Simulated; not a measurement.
A series of calculations on C4H10OSi

## 1. Relaxation

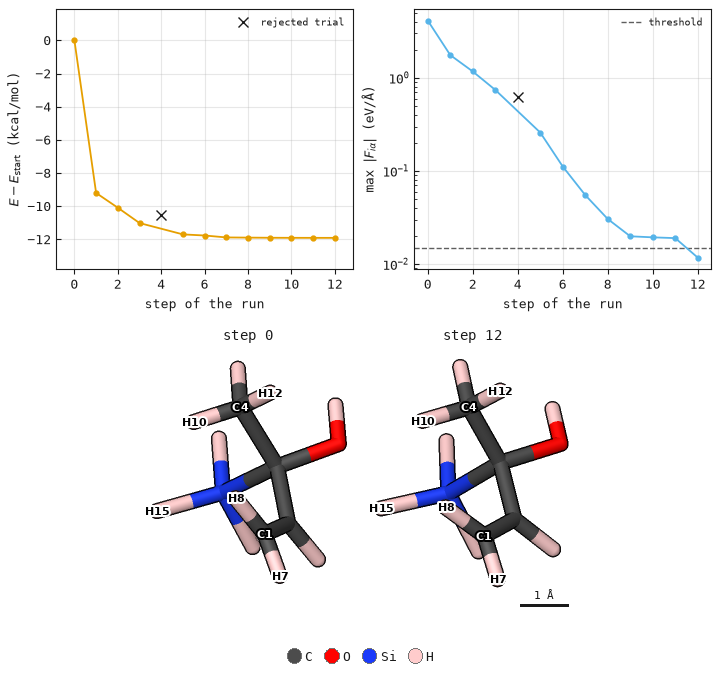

First and last geometry of a relaxation of C4H10OSi, with the history of the run. Style: stick. Shown from a free direction.

The run was meant to prepare an end point of a later path (torsion) calculation, from a guessed geometry; whether the relaxed structure still is that end point isn't judged here.

Theory: RKS PBE0/cc-pVDZ. Set-up: no spin polarisation; force threshold 0.015 eV/Å; at most 40 steps.

### Did the run converge, and what did it change?

It converged. The energy falls by 11.9 kcal/mol in 11 accepted moves (12 points after the start). Largest force component: 4.1 eV/Å at the start, 0.012 eV/Å at the end. The line search rejected the trial step at point 4 of the run, counted from 0. An H atom moves most after the best rigid fit: 0.42 Å. By element the largest moves are H 0.42 Å, C 0.18 Å, O 0.16 Å, Si 0.13 Å. Near-neighbour distances that change, for instance: C–C 1.646 → 1.522 Å, C–C 1.401 → 1.335 Å, C–Si 1.997 → 1.934 Å, C–H 1.056 → 1.092 Å. Among the angles between lasting bonds that change: O–C–Si 114.2° → 107.1°, H–C–H 121.7° → 116.9°, C–C–Si 107.5° → 112.0°. Cost: 87 s on 2 threads of Intel(R) Xeon(R) Platinum 8259CL CPU @ 2.50GHz (Skylake/Cascade Lake) (shared host), peak memory 0.41 GiB.

| step | E − E(0), kcal/mol | largest force component, eV/Å | note |
| --- | --- | --- | --- |
| 0 | 0.00 | 4.1156 |  |
| 1 | -9.20 | 1.7546 |  |
| 2 | -10.09 | 1.1699 |  |
| 3 | -11.01 | 0.7422 |  |
| 4 | -10.50 | 0.6301 | rejected |
| 5 | -11.70 | 0.2586 |  |
| 6 | -11.76 | 0.1116 |  |
| 7 | -11.88 | 0.0551 |  |
| 8 | -11.89 | 0.0305 |  |
| 9 | -11.90 | 0.0199 |  |
| 10 | -11.90 | 0.0194 |  |
| 11 | -11.91 | 0.0190 |  |
| 12 | -11.91 | 0.0118 |  |

## 2. Relaxation

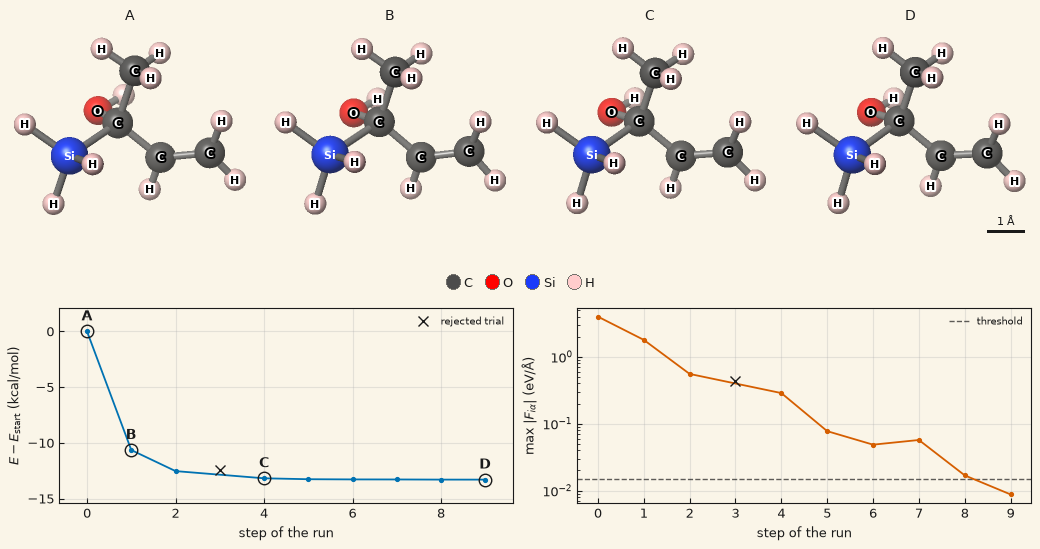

Frames of a relaxation of C4H10OSi, marked on the history of the run. Style: ball-and-stick. Shown at a tilt.

The run was meant to prepare an end point of a later path (torsion) calculation, from a guessed geometry; whether the relaxed structure still is that end point isn't judged here.

Computed with RKS PBE0/cc-pVDZ.

Input file:
```yaml
crystal:
  periodic: [false, false, false]
  atoms:
    - { symbol: C, position_ang: [0.1403, -2.1654, -0.8654] }
    - { symbol: C, position_ang: [-0.685, -1.0918, -0.5077] }
    - { symbol: C, position_ang: [-0.285, 0.3347, -0.1948] }
    - { symbol: C, position_ang: [1.2947, 0.6527, -0.5299] }
    - { symbol: O, position_ang: [-1.06, 1.151, -1.0657] }
    - { symbol: Si, position_ang: [-0.5731, 0.7058, 1.7466] }
    - { symbol: H, position_ang: [-0.3271, -3.0833, -1.0977] }
    - { symbol: H, position_ang: [1.2072, -2.025, -0.9844] }
    - { symbol: H, position_ang: [-1.7529, -1.2493, -0.4135] }
    - { symbol: H, position_ang: [1.9259, 0.0425, 0.0851] }
    - { symbol: H, position_ang: [1.4418, 1.6999, -0.3263] }
    - { symbol: H, position_ang: [1.4371, 0.4748, -1.5741] }
    - { symbol: H, position_ang: [-0.8916, 0.90858, -2.01268] }
    - { symbol: H, position_ang: [-0.3401, 2.1473, 2.0115] }
    - { symbol: H, position_ang: [0.36, -0.1357, 2.5796] }
    - { symbol: H, position_ang: [-1.9766, 0.411, 2.124] }
basis:
  gaussian: { orbitals: cc-pVDZ }
hamiltonian:
  xc: pbe0
relax:
  f_tol: 0.015
  max_steps: 40
```

Launched with:
```bash
dft run input.yaml --threads 2 --pin off --max-ram 3072MiB --backend cpu --events-out ev --progress --plain --runs-dir out
```

### What happens along the run?

The largest move after the best rigid fit is that of H13, 0.28 Å. By element the largest moves are H 0.28 Å, O 0.22 Å, Si 0.11 Å, C 0.09 Å. Among the contacts that change: C3–C4 1.646 → 1.523 Å, C3–Si6 1.997 → 1.930 Å, C1–C2 1.401 → 1.336 Å, C1–H7 1.056 → 1.092 Å. Among the angles between lasting bonds that change: O5–C3–Si6 114.2° → 102.6°, H10–C4–H12 112.8° → 107.7°, H7–C1–H8 121.7° → 116.8°. The energy falls by 13.3 kcal/mol in 8 accepted moves (9 points after the start). The largest force component goes from 4 to 0.0088 eV/Å. The line search rejected the trial step at point 3 of the run, counted from 0. Cost: 68 s on 2 threads of Intel(R) Xeon(R) Platinum 8259CL CPU @ 2.50GHz (Skylake/Cascade Lake), with other jobs on the host, peak memory 0.41 GiB. From step 0 to 1: H13 moves most (0.19 Å), energy −10.6 kcal/mol. From step 1 to 4: H13 moves most (0.07 Å), energy −2.53 kcal/mol. From step 4 to 9: H8 moves most (0.08 Å), energy −0.12 kcal/mol.

## 3. Path

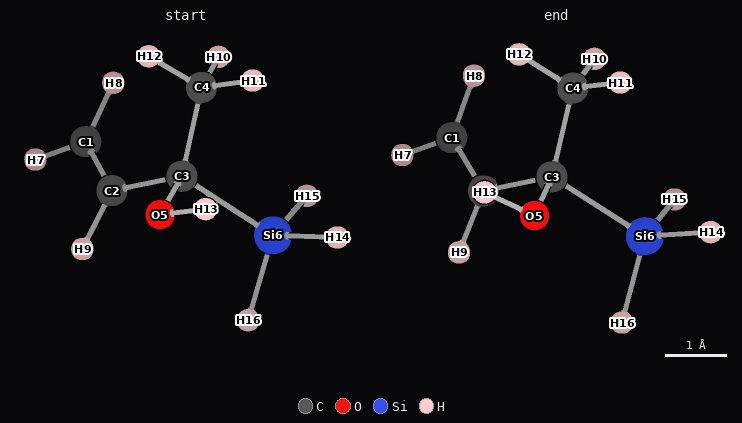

The two relaxed end points of a path for C4H10OSi. A ball-and-stick model, seen from a free direction.

Computed with an electronic-structure code, RKS PBE0/cc-pVDZ.

Set-up: 9 movable images; climbing image; force threshold 0.05 eV/Å; iteration limit 30.

Start:
```xyz
16

C     0.1051   -2.1103   -0.6935
C    -0.6605   -1.0225   -0.5774
C    -0.2116    0.3661   -0.2353
C     1.2363    0.6562   -0.6056
O    -1.1037    1.2422   -0.9382
Si   -0.5404    0.6173    1.6538
H    -0.3396   -3.0838   -0.9091
H     1.1908   -2.0793   -0.5720
H    -1.7456   -1.1053   -0.7074
H     1.9373   -0.0061   -0.0760
H     1.5062    1.6925   -0.3444
H     1.3768    0.5238   -1.6903
H    -0.8701    2.1469   -0.6923
H    -0.3958    2.0877    1.9452
H     0.4316   -0.1474    2.5034
H    -1.9398    0.1993    1.9833
```

End:
```xyz
16

C     0.0767   -2.0079   -0.8379
C    -0.6761   -0.9557   -0.5042
C    -0.2022    0.4173   -0.1248
C     1.2545    0.6931   -0.4746
O    -1.0597    1.4007   -0.7142
Si   -0.5140    0.6625    1.7636
H    -0.3804   -2.9694   -1.0822
H     1.1681   -1.9587   -0.8716
H    -1.7679   -1.0613   -0.4845
H     1.9461    0.0356    0.0736
H     1.5057    1.7361   -0.2341
H     1.4275    0.5379   -1.5541
H    -1.0246    1.2657   -1.6722
H    -0.2181    2.0847    2.1343
H     0.3841   -0.2510    2.5437
H    -1.9427    0.3476    2.0837
```

> Predict the minimum-energy path and its barrier.

The highest point, image 5, lies 0.060 eV above the start and 0.097 eV above the end; the end is at −0.037 eV relative to the start. The motion is a rotation about the C3–O5 bond by about 125°. No bond forms or breaks between the ends. Among the angles between lasting bonds that change up to the highest image: O5–C3–Si6 107.1° → 103.6°. The band is converged.

Energies of the converged images:

```
image  path (Å)  E (eV)
    0      0.00   0.000
    1      0.17   0.002
    2      0.35   0.013
    3      0.53   0.032
    4      0.70   0.052
    5      0.88   0.060
    6      1.11   0.043
    7      1.34   0.009
    8      1.57  -0.021
    9      1.80  -0.034
   10      2.04  -0.037
```

The geometry at the top of the path:

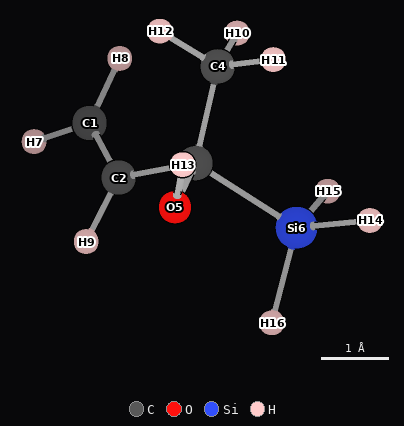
